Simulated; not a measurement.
# BaZrO3 (Pm-3m): thermal expansion from first principles

How much does BaZrO3 expand with temperature?

Main program and level: unnamed code; DFT LDA, scalar-relativistic, plane waves, PAW; PAW set soft_1.

### 1. Set-up

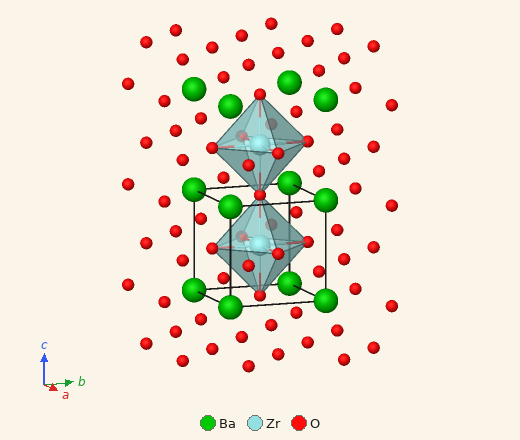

The cell as given, slightly off an axis (barium green, zirconium light teal, oxygen red). 1×1×2 cells are drawn. Some periodic images of atoms are drawn too.

### 2. Probe on a coarse mesh

Before spending time, one coarse run tells the gap and the pressure of the starting cell.

input.yaml

```yaml
crystal:
  lattice:
    - [4.19134, 0.0, 0.0]
    - [0.0, 4.19134, 0.0]
    - [0.0, 0.0, 4.19134]
  atoms:
    - { symbol: Ba, position: [0.0, 0.0, 0.0] }
    - { symbol: Zr, position: [0.5, 0.5, 0.5] }
    - { symbol: O, position: [0.0, 0.5, 0.5] }
    - { symbol: O, position: [0.5, 0.0, 0.5] }
    - { symbol: O, position: [0.5, 0.5, 0.0] }
kpoints:
  mp_grid: { grid: [4, 4, 4] }
hamiltonian:
  xc: lda
  pseudopotentials: { kind: paw, paw: { folder: soft_1 }, xc_functional: pbe }
scf:
  occupations: { method: gaussian, width: 0.1 }
  lower_state_search: "off"
output:
  forces: true
  stress: true
  eigenvalues: true
```

The run is started by

```bash
$ dft run input.yaml --threads 18 --pin off --max-ram 92160MiB --backend cuda --events-out ev --progress --plain --runs-dir out --max-vram 78GiB
```

Numbers of over 12 decimals in the logs are rounded to 6 here.

What it wrote:

```text
Engine: dft, aarch64-unknown-linux-gnu
Pseudopotentials: kind: paw
Pseudopotential: Ba, paw, valence charge 10, recommended cutoff 420 eV (normal), soft_1/Ba.paw
Pseudopotential: Zr, paw, valence charge 12, recommended cutoff 420 eV (normal), soft_1/Zr.paw
Pseudopotential: O, paw, valence charge 6, recommended cutoff 420 eV (normal), soft_1/O.paw
Functional definition: SPW92
  exchange = slater_x
  correlation = pw_c
device memory: the entry about to start is reckoned to put 0.9 GiB on a device that reports 182.5 GiB free (of which the cap on the GPU budget leaves the run 78.0 GiB)
GPU FFT provider: cuFFT
GPU libraries: cuBLAS 13.8.1, cuFFT 12.4.0, cuSOLVER 12.3.2
GPU matrix products: emulated (plane waves: as basis.precision tells), large ones in fixed point in workspaces of 1.00 GiB
Crystal: 5 atoms, lattice volume = 73.631 Å³
Basis set: ecut = 420 eV, 1419 PW (Γ)
Bands: 25, of which v1, the nominal top of the filled ones, is band 20 counted from 1 (19 counted from 0)
Symmetry: 48 space group operations
Space group: Pm-3m (ITA 221), of the structure as read, at distance tolerance 4.2e-5 Å
k-points: 10 of 64
Non-local potential: Ba, projectors of the file, l = 0: 3, l = 1: 2, l = 2: 2, l = 3: 2
Non-local potential: Zr, projectors of the file, l = 0: 3, l = 1: 2, l = 2: 2, l = 3: 1
Non-local potential: O, projectors of the file, l = 0: 2, l = 1: 2, l = 2: 1
PAW form: soft (Blöchl's): semilocal exchange-correlation on the pseudo side does not see the compensation charge
PAW frozen core: Ba, regenerated for the run's functional, and the local potential with it (the file was generated under x = pbe(κ = 0.804, μ = 0.219515), c = pbe(β = 0.066725))
PAW frozen core: Zr, regenerated for the run's functional, and the local potential with it (the file was generated under x = pbe(κ = 0.804, μ = 0.219515), c = pbe(β = 0.066725))
PAW frozen core: O, regenerated for the run's functional, and the local potential with it (the file was generated under x = pbe(κ = 0.804, μ = 0.219515), c = pbe(β = 0.066725))
PAW one-centre angular grid: Ba, 194 points (default); XC on 64 Gauss nodes
PAW one-centre angular grid: Zr, 590 points (default); XC on 64 Gauss nodes
PAW one-centre angular grid: O, 110 points (default); XC on 64 Gauss nodes
Initial density: superposition of atomic densities (chi_scale 0.1, normalization cell, long waves kept (reshape's long-wave potential 0.00 eV rms))
Initial wavefunctions: pseudopotential atomic-orbital guess
GPU buffer pool allocated for 27000 grid points (all kernels)
GPU transforms: local potential and band sums: pruned to the plane-wave sphere, on 30×30×30
Functional: x = slater, c = lda
SCF iter   1: F=—  HF=-11532.858926 eV  |F-HF|=—  |Δ(HF+E_count)|=         —  Δρ=5.92e-2  dr2=1.80e0  ethr=3.10e-3  ⟨swp⟩=8.2  Hψ=1370  notcnv=0
preconditioner: auto → Resta (q_TF=auto, 2.464 Å⁻¹)  ε∞=4.0  [insulator: Δε(μ)=2.623 eV  Ē_g=15.052 eV  σ=0.100 eV  W_gap=1.00  n_scr=18 (ndim 8)  ℏωp=26.0 eV  f_vac=0.000  D(μ)=0.00/eV (n_scr^D=0)  ε∞_Penn≈4.0]
SCF iter   2: F=—  HF=-11532.560373 eV  |F-HF|=—  |Δ(HF+E_count)|=   2.99e-1  Δρ=2.37e-2  dr2=4.31e-1  ethr=3.10e-3  ⟨swp⟩=2.9  Hψ=485  notcnv=0  defer=10
SCF iter   3: F=—  HF=-11532.516327 eV  |F-HF|=—  |Δ(HF+E_count)|=   4.40e-2  Δρ=1.31e-2  dr2=1.08e-1  ethr=1.08e-3  ⟨swp⟩=2.2  Hψ=393  notcnv=0  defer=10
SCF iter   4: F=—  HF=-11532.498775 eV  |F-HF|=—  |Δ(HF+E_count)|=   1.76e-2  Δρ=1.90e-3  dr2=1.69e-3  ethr=2.71e-4  ⟨swp⟩=2.0  Hψ=444  notcnv=0  defer=10
SCF iter   5: F=—  HF=-11532.499183 eV  |F-HF|=—  |Δ(HF+E_count)|=   4.08e-4  Δρ=2.49e-4  dr2=3.07e-5  ethr=4.24e-6  ⟨swp⟩=2.1  Hψ=359  notcnv=0  defer=10
SCF iter   6: F=—  HF=-11532.499190 eV  |F-HF|=—  |Δ(HF+E_count)|=   6.96e-6  Δρ=3.39e-5  dr2=7.00e-7  ethr=7.67e-8  ⟨swp⟩=2.6  Hψ=437  notcnv=0  defer=9
SCF iter   7: F=-11532.499190 eV  HF=-11532.499190 eV  |F-HF|=5.90e-9  |Δ(HF+E_count)|=   2.99e-7  Δρ=6.20e-6  dr2=2.96e-8  ethr=2.50e-10  ⟨swp⟩=10.6  Hψ=1238  notcnv=0
SCF 1 converged in 7 iterations: F = -11532.499190 eV  dr2 = 2.96e-8
  greatest PAW one-centre occupation: 0.994 electrons in one spin orbital (limit 2), on the Zr atom at site 1 (counted from 0), in its partial waves of l = 0
SCF converged after 7 iterations
Free energy (F): -11532.499190 eV
Harris-Foulkes:  -11532.499190 eV  (|F-HF|=5.90e-9)
Internal energy: -11532.499190 eV  (E = F + TS)
E sigma→0 (E₀):  -11532.499190 eV
Fermi energy:    10.993475 eV
--- Per-component energies (eV) ---
  E_band       = -103.314177
  E_kinetic    = 980.447066
  E_local      = -1941.885799  (includes V_loc(G=0)·N_el)
  E_nonlocal   = 334.732863
  E_hartree    = 691.496588
  E_xc         = -564.418435
  E_vxc        = -586.596501  (∫ρ·V_xc dr)
  E_paw        = -8340.040493  (= ΣΔE_a)
  E_vpaw       = -273.008243  (= ΣTr[D̂ρ^β])
  E_aug_tail   = 0.002326  (compensation charges beyond the density's cutoff)
  E_ewald      = -2693.776990
  E_core_change = 0.943684  (= ΣΔE_core)
  E_smearing   = -0.000000  (= −TS)
  E_closure    = -0.000000  (closes the sum)
  Σ components = -11532.499190   (vs F -11532.499190, Δ=0.00e0)
--- Forces (eV/Å), atoms counted from 1 ---
  atom   1  Ba     0.00000000    -0.00000000     0.00000000
  atom   2  Zr     0.00000000     0.00000000     0.00000000
  atom   3  O      0.00000000    -0.00000000    -0.00000000
  atom   4  O      0.00000000     0.00000000     0.00000000
  atom   5  O      0.00000000     0.00000000    -0.00000000
  max |Σ_I F_I| component: 3.08e-24 eV/Å
--- Stress (GPa, compression-positive) ---
       -5.129786       0.000000      -0.000000
        0.000000      -5.129786       0.000000
        0.000000       0.000000      -5.129786
  P = ⅓ Tr σ = -5.1298 GPa (-51.298 kbar)
--- Band table (eV; the first three rows and the last of 10) ---
  k-point 0: bands = [... 16 lower, 8.4134, 9.2404, 9.2404, 9.2404, 12.5592, 12.5592, 12.5592, 14.0514, ... 1 higher]
  k-point 1: bands = [... 16 lower, 8.0518, 8.1594, 9.0909, 9.0909, 12.7299, 13.7719, 13.7719, 14.9092, ... 1 higher]
  k-point 2: bands = [... 16 lower, 7.6779, 7.7465, 9.0080, 9.0080, 12.9304, 15.0969, 15.0969, 15.8562, ... 1 higher]
  k-point 9: bands = [... 16 lower, 6.9162, 9.4277, 9.4277, 9.4277, 15.4401, 15.4401, 15.4401, 16.3953, ... 1 higher]
```

It took 0.8 s on 1 × NVIDIA GB200 with 18 threads of Arm Neoverse V2, shared host; peak memory 1.1 GiB; 1.6 s of CPU time.

The column dr2 measures how far the density is from self-consistency, as an energy; F and HF (Harris–Foulkes) agree once it is small.

A gap read on the k-mesh alone can miss the band edges.

This step gave:

| Quantity | Value |
| --- | --- |
| pressure | -5.130 GPa |
| gap on the k-mesh | 3.131 eV |
| volume per atom | 14.73 Å³/atom |

The start is under -5.1 GPa at this level and looks like an insulator or semiconductor on this mesh.

### 3. Finding the static equilibrium

The vibrations must be taken about the equilibrium of this functional, not about the starting cell, so the structure is relaxed.

input.yaml, the sections that differ from step 2:

```yaml
kpoints:
  mp_grid: { grid: [6, 6, 6] }
scf:
  occupations: { method: gaussian, width: 0.02 }
  lower_state_search: "off"
relax:
  adjacent_minimum: "off"
  f_tol: 0.005
  max_steps: 80
  cell: { stress_tol: 0.05 }
# crystal, hamiltonian, output: as in step 2
```

What it wrote:

```text
[...]
Crystal: 5 atoms, lattice volume = 73.631 Å³
Basis set: ecut = 420 eV, 1419 PW (Γ)
Bands: 25, of which v1, the nominal top of the filled ones, is band 20 counted from 1 (19 counted from 0)
Symmetry: 48 space group operations
[...]
k-points: 20 of 216
[...]
SCF iter   1: F=—  HF=-11532.871164 eV  |F-HF|=—  |Δ(HF+E_count)|=         —  Δρ=5.94e-2  dr2=1.82e0  ethr=3.10e-3  ⟨swp⟩=9.9  Hψ=2948  notcnv=0
[...]
SCF iter   2: F=—  HF=-11532.570313 eV  |F-HF|=—  |Δ(HF+E_count)|=   3.01e-1  Δρ=2.39e-2  dr2=4.39e-1  ethr=3.10e-3  ⟨swp⟩=2.9  Hψ=968  notcnv=0  defer=20
[...]
SCF iter   7: F=-11532.509180 eV  HF=-11532.509180 eV  |F-HF|=8.73e-10  |Δ(HF+E_count)|=   2.95e-7  Δρ=5.43e-6  dr2=2.32e-8  ethr=2.50e-10  ⟨swp⟩=10.9  Hψ=2474  notcnv=0
SCF 1 converged in 7 iterations: F = -11532.509180 eV  dr2 = 2.32e-8
[...]
relax step   1: F+E_penalty+E_count = -11532.50918037 eV  Δ(F+E_penalty+E_count) = +0.000e0 eV  max|allowed force component| = 4.963e-25 eV/Å  Δτ_max = 0.0000 Å  P = -5.157 GPa  Ω = 73.631 Å³  (7 SCF iters, dr2 threshold 1.00e-7 eV, accepted)
[...]
Crystal: 5 atoms, lattice volume = 70.167 Å³
Basis set: ecut = 420 eV, 1357 PW (Γ)
[...]
iter 1 solved again at ethr=3.46e-5 eV; its pass at ethr=3.10e-3 eV (dr2=1.38e-2 eV) is discarded
[...]
SCF iter   2: F=—  HF=-11532.544304 eV  |F-HF|=—  |Δ(HF+E_count)|=   3.74e-3  Δρ=1.81e-3  dr2=2.14e-3  ethr=3.46e-5  ⟨swp⟩=2.1  Hψ=882  notcnv=0
[...]
SCF 2 converged in 5 iterations: F = -11532.543558 eV  dr2 = 2.12e-7
[...]
SCF 3 converged in 5 iterations: F = -11532.552018 eV  dr2 = 3.00e-8
[...]
SCF 4 converged in 4 iterations: F = -11532.552210 eV  dr2 = 2.01e-9
[...]
SCF 5 converged in 5 iterations: F = -11532.547038 eV  dr2 = 1.75e-11
[...]
SCF 6 converged in 4 iterations: F = -11532.547191 eV  dr2 = 2.39e-9
[...]
eigensolver tolerance schedule: the retry pair's looser diagonalisation over-reported the residual by 8842.28 of it (diagonalisation noise at 0.16 of the residual, at the tolerance the schedule requests for it); recorded, not acted on — ethr = c·dr2/N_el stays at c = 1.0e-1
SCF iter   2: F=—  HF=-11532.547191 eV  |F-HF|=—  |Δ(HF+E_count)|=   1.28e-4  Δρ=1.35e-6  dr2=9.67e-10  ethr=5.55e-12  ⟨swp⟩=3.0  Hψ=1078  notcnv=0
SCF iter   3: F=-11532.547191 eV  HF=-11532.547191 eV  |F-HF|=3.64e-12  |Δ(HF+E_count)|=  2.06e-10  Δρ=2.17e-7  dr2=2.13e-11  ethr=1.00e-12  ⟨swp⟩=4.2  Hψ=2676  notcnv=0
SCF 7 converged in 3 iterations: F = -11532.547191 eV  dr2 = 2.13e-11
relax step   7: F+E_penalty+E_count = -11532.54719120 eV  Δ(F+E_penalty+E_count) = +1.819e-12 eV  max|allowed force component| = 8.973e-27 eV/Å  Δτ_max = 0.0000 Å  P = -0.002 GPa  Ω = 71.345 Å³  stress off target by 1.83e-3 GPa  SCF on the basis re-selected at this cell (its energy is not comparable with the rows above)  (3 SCF iters)
basis re-selected at this cell: Δ(F+E_penalty+E_count) = +1.819e-12 eV, ΔP = -0.001 GPa vs the last step (what re-selecting the basis moved, of the pressure what is left beyond the Pulay correction that the steps carried, after the strain that the cell walked since its last selection, with what the two solves' SCF thresholds leave and, on support functions, any second-order correction that the steps lacked; it is no  [...]
SCF converged after 3 iterations
Free energy (F): -11532.547191 eV
[...]
Internal energy: -11532.547191 eV  (E = F + TS)
E sigma→0 (E₀):  -11532.547191 eV
Fermi energy:    11.449120 eV
[...]
--- Stress (GPa, compression-positive) ---
       -0.001831      -0.000000       0.000000
       -0.000000      -0.001831       0.000000
        0.000000       0.000000      -0.001831
  P = ⅓ Tr σ = -0.0018 GPa (-0.018 kbar)
--- Band table (eV; the first three rows and the last of 20) ---
  k-point 0: bands = [... 16 lower, 8.7838, 9.7012, 9.7012, 9.7012, 13.0517, 13.0517, 13.0517, 14.5153, ... 1 higher]
  k-point 1: bands = [... 16 lower, 8.5838, 9.0048, 9.6161, 9.6161, 13.1387, 13.6929, 13.6929, 14.9596, ... 1 higher]
  k-point 2: bands = [... 16 lower, 8.2372, 8.2637, 9.5147, 9.5147, 13.3340, 14.9821, 14.9821, 15.8841, ... 1 higher]
  k-point 19: bands = [... 16 lower, 7.3295, 9.8465, 9.8465, 9.8465, 15.9918, 15.9918, 15.9918, 17.0919, ... 1 higher]
--- Relaxed structure (5 steps of the walk, 5 accepted, 2 SCFs on fresh bases) ---
  F+E_penalty+E_count = -11532.54719120 eV   max|allowed force component| = 8.973e-27 eV/Å   (the final SCF, on the basis selected at the relaxed cell)
  cell:  # Å, volume = 71.3453 Å³
    - [4.147519, 0, 0]
    - [0, 4.147519, 0.0]
    - [0, 0.0, 4.147519]
  atoms:
    - { symbol: Ba, position: [0, 0, 0] }
    - { symbol: Zr, position: [0.500000, 0.500000, 0.500000] }
    - { symbol: O, position: [0, 0.500000, 0.500000] }
    - { symbol: O, position: [0.500000, 0, 0.500000] }
    - { symbol: O, position: [0.500000, 0.500000, 0] }
```

Run time: 3.9 s. Hardware: 1 × NVIDIA GB200 with 18 threads; peak memory 1.1 GiB.

Step by step:

| step | energy less that of the first step (eV) | largest force component (eV/Å) | pressure (GPa) | volume (Å³) |
| --- | --- | --- | --- | --- |
| 1 | 0.0000 | 0.0000 | -5.16 | 73.63 |
| 2 | -0.0344 | 0.0000 | 3.20 | 70.17 |
| 3 | -0.0428 | 0.0000 | -0.15 | 71.45 |
| 4 | -0.0430 | 0.0000 | 0.00 | 71.39 |
| 5 | -0.0379 | 0.0000 | -0.12 | 71.39 |
| 6 | -0.0380 | 0.0000 | 0.00 | 71.35 |
| 7* | -0.0380 | 0.0000 | 0.00 | 71.35 |

Relaxation steps marked * repeat the geometry before them on a plane-wave basis chosen anew for their cell, so energy and pressure can jump there. The log counts 2 steps on a newly chosen plane-wave basis, not all of them marked here; energy and pressure can jump at such steps.

Forces are held to the 48 operations that the run works with; a distortion that breaks them can't arise in this run.

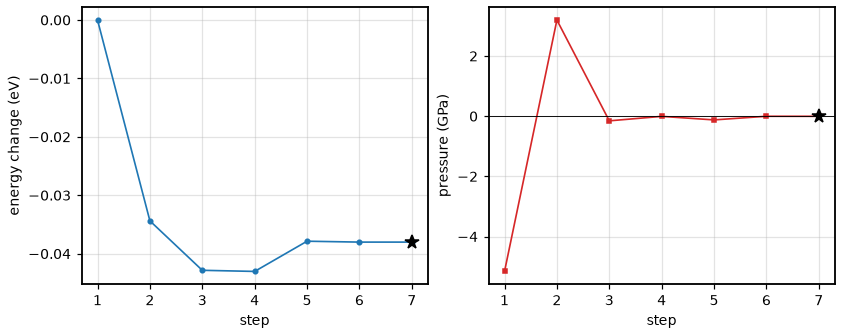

Energy and pressure along the relaxation. Stars mark steps on a basis chosen anew.

| conventional cell, symmetrised | before | after | change |
| --- | --- | --- | --- |
| a (Å) | 4.191 | 4.148 | -1.0 % |
| b (Å) | 4.191 | 4.148 | -1.0 % |
| c (Å) | 4.191 | 4.148 | -1.0 % |
| volume (Å³/atom) | 14.73 | 14.27 | -3.1 % |

The relaxed structure:

```cif
data_structure
_symmetry_space_group_name_H-M 'P 1'
_symmetry_Int_Tables_number 1
_cell_length_a 4.1475
_cell_length_b 4.1475
_cell_length_c 4.1475
_cell_angle_alpha 90.000
_cell_angle_beta 90.000
_cell_angle_gamma 90.000
_cell_volume 71.35
loop_
_atom_site_label
_atom_site_type_symbol
_atom_site_fract_x
_atom_site_fract_y
_atom_site_fract_z
_atom_site_occupancy
Ba1 Ba 0.00000 0.00000 0.00000 1
Zr2 Zr 0.50000 0.50000 0.50000 1
O3 O 0.00000 0.50000 0.50000 1
O4 O 0.50000 0.00000 0.50000 1
O5 O 0.50000 0.50000 0.00000 1
```

Numbers from this step:

```
pressure          : -0.001831 GPa
gap on the k-mesh : 3.205 eV
volume per atom   : 14.27 Å³/atom
```

The relaxation ends with a pressure of 0.00 GPa.

### 4. Relaxing to small residual forces and stress

The relaxation is repeated with tighter thresholds on force and stress, since phonons are sensitive to what is left; a change of mesh or smearing in the input moves the cell too.

input.yaml, the sections that differ from step 3:

```yaml
crystal:
  lattice:
    - [4.1475192556, 0.0, 0.0]
    - [0.0, 4.1475192556, 0.0]
    - [0.0, 0.0, 4.1475192556]
  atoms:
    - { symbol: Ba, position: [0.0, 0.0, 0.0] }
    - { symbol: Zr, position: [0.5, 0.5, 0.5] }
    - { symbol: O, position: [0.0, 0.5, 0.5] }
    - { symbol: O, position: [0.5, 0.0, 0.5] }
    - { symbol: O, position: [0.5, 0.5, 0.0] }
scf:
  occupations: { method: fixed }
  lower_state_search: "off"
relax:
  adjacent_minimum: "off"
  f_tol: 0.001
  max_steps: 60
  cell: { stress_tol: 0.01 }
# kpoints, hamiltonian, output: as in step 3
```

What it wrote:

```text
[...]
GPU FFT provider: cuFFT
GPU libraries: cuBLAS 13.8.1, cuFFT 12.4.0, cuSOLVER 12.3.2
[...]
Crystal: 5 atoms, lattice volume = 71.345 Å³
Basis set: ecut = 420 eV, 1365 PW (Γ)
Bands: 25, of which v1, the nominal top of the filled ones, is band 20 counted from 1 (19 counted from 0)
Symmetry: 48 space group operations
[...]
k-points: 20 of 216
[...]
cell:  # Å, volume = 71.3453 Å³
    - [4.1475192556, 0.0, 0.0]
    - [0.0, 4.1475192556, 0.0]
    - [0.0, 0.0, 4.1475192556]
  atoms:
    - { symbol: Ba, position: [0.0, 0.0, 0.0] }
    - { symbol: Zr, position: [0.500000, 0.500000, 0.500000] }
    - { symbol: O, position: [0.0, 0.500000, 0.500000] }
    - { symbol: O, position: [0.500000, 0.0, 0.500000] }
    - { symbol: O, position: [0.500000, 0.500000, 0.0] }
[key lines of the parts left out:]
SCF converged after 5 iterations
Free energy (F): -11532.547191 eV
Fermi energy:    9.846513 eV
P = ⅓ Tr σ = -0.0018 GPa (-0.018 kbar)
```

Wall time 1.5 s (1 × NVIDIA GB200 with 18 threads); peak memory 1.1 GiB.

Little changed from the start: no atom moved by 0.005 Å and no cell edge by 0.1 %.

Numbers from this step:

* pressure: -0.001848 GPa

The residual pressure is -0.0018 GPa, small enough for phonons.

(Continued in part 2 of 3.)

[Logs are printed without paths, hosts, clocks, repeated set-up lines and the standing remarks that a program may print on its own settings, such as how far it seeks lower states.]

[Hosts, paths, dates, database ids (printed as entryN), source tags and the programs' standing remarks are cut or masked in the printed files.]

[A step with changed settings may run another functional than the one named; its input shows which.]

[Pressures of single members of a volume series are the stress at the run's cutoff; with an incomplete basis they can lie off −dE/dV of the same runs, and they are not shown converged.]
